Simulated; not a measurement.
# Single-point calculation, with input and output: Ca

Ca (slab, 3 atoms in the cell), computed with DFT, PBE, norm-conserving pseudopotentials, the program's default files, scalar-relativistic, no spin polarisation.

It belongs to a series of runs on one base structure; here: norm-conserving files.

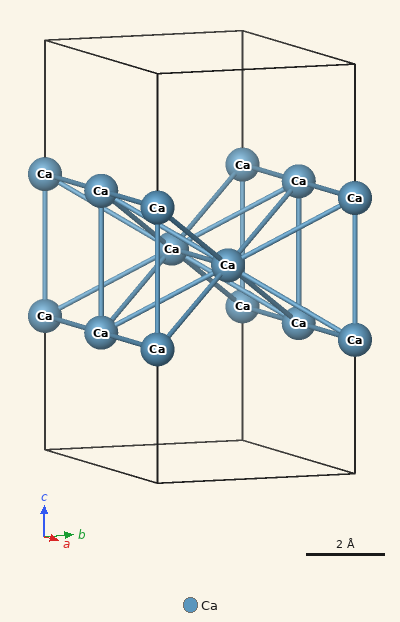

*The input geometry (ball-and-stick view of the 2 × 1 repeat of the cell, with the vacuum cut short, seen slightly off an axis). An atom can appear more than once, as a periodic image.*

Near neighbours in the periodic cell (some may lie outside the picture): Ca has 7 Ca at 3.71 to 3.91 Å; Ca has 10 Ca at 3.86 to 3.91 Å.

Input file
```yaml
crystal:
  lattice:
    - [3.9070577562, 0.0, 0.0]
    - [0.0, 5.5254140678, 0.0]
    - [0.0, 0.0, 23.9071]
  atoms:
    - { symbol: Ca, position: [0.0, 0.0, 0.4224829549] }
    - { symbol: Ca, position: [0.5, 0.5, 0.5000000019] }
    - { symbol: Ca, position: [0.0, 0.0, 0.5775170432] }
kpoints:
  mp_grid: { grid: [11, 8, 1] }
scf:
  occupations: { method: fermi_dirac, width: 0.05 }
hamiltonian:
  xc: pbe
  pseudopotentials: { kind: nc }
output:
  forces: true
  stress: true
  eigenvalues: true
efield:
  axis: 3
  amplitude: 0
  dipole_correction: true
```

Run as:
```bash
dft run input.yaml --threads 1 --pin off --max-ram 3584MiB --backend cpu --events-out ev --progress --plain --runs-dir out
```

Log
```
Engine: dft, x86_64-unknown-linux-gnu
Pseudopotentials: kind: nc
Pseudopotential: Ca, nc, valence charge 10, recommended cutoff 925.187132 eV (normal), Ca.nc.paw (PseudoDojo's, or run here from an input of PseudoDojo's: the run reads no file of this project's for it)
Functional definition: PBE
  parameter kappa = 0.804
  parameter beta = 0.06672455060314922
  exchange = pbe_x(kappa = kappa, mu = beta*pi^2/3)
  correlation = pbe_c(beta = beta)
Crystal: 3 atoms, lattice volume = 516.109 Å³
Basis set: ecut = 925.187132 eV, 32987 PW (Γ), exchange–correlation on 80×120×480 points (8 copies of the dense FFT grid, shifted against one another)
Bands: 19, of which v1, the nominal top of the filled ones, is band 15 counted from 1 (14 counted from 0)
Symmetry: 4 space group operations
k-points: 30 of 88
Non-local potential: Ca, projectors of the file, l = 0: 2, l = 1: 2, l = 2: 2
Initial density: superposition of atomic densities (neutral atoms: chi_scale 0, normalization atom)
Initial wavefunctions: pseudopotential atomic-orbital guess
Functional: x = pbe(κ = 0.804, μ = 0.2195149727645171), c = pbe(β = 0.06672455060314922)
SCF iter   1: F=—  HF=-3159.743173 eV  |F-HF|=—  |Δ(HF+E_count)|=         —  Δρ=9.31e-3  dr2=4.63e0  ethr=3.10e-3  p=0.000 e·Å  D=5.35e-14 V/Å  ΔV_dip=-0.00 eV  dr2_dipole=5.59e-8  V_vac-E_F(+/−)=4.66/4.66 eV  ⟨swp⟩=24.3  Hψ=7610  notcnv=0
efield: sawtooth ramp at fractional position 0.9500 (placed from the atoms, in the widest stretch of the axis that holds none; the zero of the levels goes with the place), width 0.1000; the density the first Hamiltonian is built on has a dipole p = 0.000 e·Å; the dipole correction subtracts the counter field D = 5.35e-14 V/Å, which shifts the + side's vacuum level by -0.00 eV against the − side's; the planar-averaged density in the ramp window peaks in size at 1.5e-8 e/Å³
preconditioner: auto → LDOS  [metal: Δε(μ)=0.018 eV  Ē_g=2.071 eV  σ=0.050 eV  W_gap=0.09  n_scr=40 (ndim 8)  ℏωp=4.0 eV  f_vac=0.627  D(μ)=3.54/eV (n_scr^D=8)  β→1.0]
SCF iter   2: F=—  HF=-3158.919499 eV  |F-HF|=—  |Δ(HF+E_count)|=   8.24e-1  Δρ=3.90e-3  dr2=7.88e-1  ethr=3.10e-3  p=-0.000 e·Å  D=-3.37e-5 V/Å  ΔV_dip=0.00 eV  dr2_dipole=1.48e-7  V_vac-E_F(+/−)=1.88/1.88 eV  ⟨swp⟩=6.5  Hψ=1677  notcnv=0
SCF iter   3: F=—  HF=-3158.818455 eV  |F-HF|=—  |Δ(HF+E_count)|=   1.01e-1  Δρ=1.32e-3  dr2=4.17e-2  ethr=2.63e-3  p=-0.000 e·Å  D=-1.51e-5 V/Å  ΔV_dip=0.00 eV  dr2_dipole=4.89e-9  V_vac-E_F(+/−)=2.79/2.79 eV  ⟨swp⟩=4.0  Hψ=984  notcnv=0
SCF iter   4: F=—  HF=-3158.820095 eV  |F-HF|=—  |Δ(HF+E_count)|=   1.64e-3  Δρ=6.82e-4  dr2=1.00e-2  ethr=1.39e-4  p=-0.000 e·Å  D=-8.74e-6 V/Å  ΔV_dip=0.00 eV  dr2_dipole=8.14e-10  V_vac-E_F(+/−)=2.64/2.64 eV  ⟨swp⟩=4.4  Hψ=1177  notcnv=0
SCF iter   5: F=—  HF=-3158.818986 eV  |F-HF|=—  |Δ(HF+E_count)|=   1.11e-3  Δρ=2.06e-4  dr2=1.85e-3  ethr=3.33e-5  p=-0.000 e·Å  D=-3.72e-6 V/Å  ΔV_dip=0.00 eV  dr2_dipole=4.90e-10  V_vac-E_F(+/−)=2.71/2.71 eV  ⟨swp⟩=3.2  Hψ=832  notcnv=0
SCF iter   6: F=—  HF=-3158.818844 eV  |F-HF|=—  |Δ(HF+E_count)|=   1.41e-4  Δρ=7.58e-5  dr2=2.14e-4  ethr=6.15e-6  p=-0.000 e·Å  D=-2.78e-6 V/Å  ΔV_dip=0.00 eV  dr2_dipole=3.82e-10  V_vac-E_F(+/−)=2.76/2.76 eV  ⟨swp⟩=2.4  Hψ=659  notcnv=0
SCF iter   7: F=—  HF=-3158.818845 eV  |F-HF|=—  |Δ(HF+E_count)|=   3.52e-7  Δρ=1.45e-5  dr2=1.12e-5  ethr=7.12e-7  p=-0.000 e·Å  D=-1.57e-6 V/Å  ΔV_dip=0.00 eV  dr2_dipole=4.57e-11  V_vac-E_F(+/−)=2.77/2.77 eV  ⟨swp⟩=2.9  Hψ=817  notcnv=0
SCF iter   8: F=—  HF=-3158.818770 eV  |F-HF|=—  |Δ(HF+E_count)|=   7.48e-5  Δρ=4.94e-6  dr2=1.24e-7  ethr=3.74e-8  p=-0.000 e·Å  D=-7.14e-7 V/Å  ΔV_dip=0.00 eV  dr2_dipole=1.89e-15  V_vac-E_F(+/−)=2.78/2.78 eV  ⟨swp⟩=2.9  Hψ=894  notcnv=0
SCF iter   9: F=-3158.818770 eV  HF=-3158.818770 eV  |F-HF|=6.11e-9  |Δ(HF+E_count)|=   2.58e-7  Δρ=1.70e-6  dr2=1.97e-8  ethr=3.33e-10  p=-0.000 e·Å  D=-2.67e-7 V/Å  ΔV_dip=0.00 eV  dr2_dipole=6.47e-13  V_vac-E_F(+/−)=2.78/2.78 eV  ⟨swp⟩=20.0  Hψ=4495  notcnv=0
SCF 1 converged in 9 iterations: F = -3158.818770 eV  dr2 = 1.97e-8
SCF converged after 9 iterations
Free energy (F): -3158.818770 eV
Harris-Foulkes:  -3158.818770 eV  (|F-HF|=6.11e-9)
Internal energy: -3158.774645 eV  (E = F + TS)
E sigma→0 (E₀):  -3158.796707 eV
Entropy (-TS):   -0.044126 eV (-14.709 meV/atom)
Fermi energy:    -0.753815 eV
Dipole field:    D = -0.000001 V/Å  (p = -0.000003 e·Å, saw-weighted, corrected)
Work function:   Φ+ = 2.7772 eV   Φ− = 2.7772 eV
Levels:          The Fermi level and band energies are counted from a zero that moves with the ramp; work functions are not
--- Per-component energies (eV) ---
  E_band       = -707.383736
  E_kinetic    = 1073.187186
  E_local      = -11969.141267  (includes V_loc(G=0)·N_el)
  E_nonlocal   = 270.578173
  E_hartree    = 5238.452577
  E_xc         = -593.145066
  E_vxc        = -558.921218  (∫ρ·V_xc dr)
  E_efield     = 0.000000  (sawtooth field / dipole correction)
  E_vefield    = 0.000000  (∫n·V_field dr)
  E_ewald      = 2821.293752
  E_smearing   = -0.044126  (= −TS)
  E_closure    = 0.000000  (closes the sum)
  Σ components = -3158.818770   (vs F -3158.818770, Δ=0.00e0)
--- Forces (eV/Å), atoms counted from 1 ---
  atom   1  Ca     0.00000000     0.00000000     0.00465521
  atom   2  Ca     0.00000000     0.00000000     0.00000100
  atom   3  Ca     0.00000000     0.00000000    -0.00465468
  max |Σ_I F_I| component: 1.53e-6 eV/Å
--- Stress (GPa, compression-positive) ---
        0.055936       0.000000       0.000000
        0.000000      -0.353555       0.000000
        0.000000       0.000000      -0.005381
  P = ⅓ Tr σ = -0.1010 GPa (-1.010 kbar)
--- Band table (eV; the first three rows and the last of 30) ---
  k-point 0: bands = ["-43.4582", "-43.4539", "-42.8286", "-24.4888", "-24.4313", "-24.4305", "-24.4203", "-24.3599", "-24.3541", "-23.8610", "-23.7881", "-23.7414", "-4.2429", "-2.5946", "-0.9821", "-0.8260", "-0.0478", "0.1950", "0.2772"]
  k-point 1: bands = ["-43.4582", "-43.4539", "-42.8286", "-24.4892", "-24.4312", "-24.4300", "-24.4208", "-24.3598", "-24.3541", "-23.8606", "-23.7886", "-23.7415", "-4.1584", "-2.5312", "-1.1454", "-0.8669", "0.0495", "0.1113", "0.2574"]
  k-point 2: bands = ["-43.4582", "-43.4539", "-42.8286", "-24.4900", "-24.4310", "-24.4290", "-24.4222", "-24.3596", "-24.3541", "-23.8596", "-23.7896", "-23.7417", "-3.9094", "-2.3522", "-1.6848", "-0.7312", "-0.2628", "0.1695", "0.3884"]
  k-point 29: bands = ["-43.4538", "-43.4496", "-42.8242", "-24.4816", "-24.4313", "-24.4248", "-24.4237", "-24.4218", "-24.4147", "-23.8544", "-23.8099", "-23.7832", "-1.4888", "-1.1901", "-0.8530", "-0.5732", "-0.1741", "-0.0209", "0.1641"]
```

Key numbers

```tsv
quantity	value
outcome	converged
electrons treated	30
free energy	−3158.8188 eV
Fermi energy	−0.754 eV
largest force (length of the vector)	0.005 eV/Å
hardware	1 thread of Intel Xeon (Granite Rapids), 32 GiB of memory available, shared host
wall time	58 s
peak memory	1.2 GiB
```
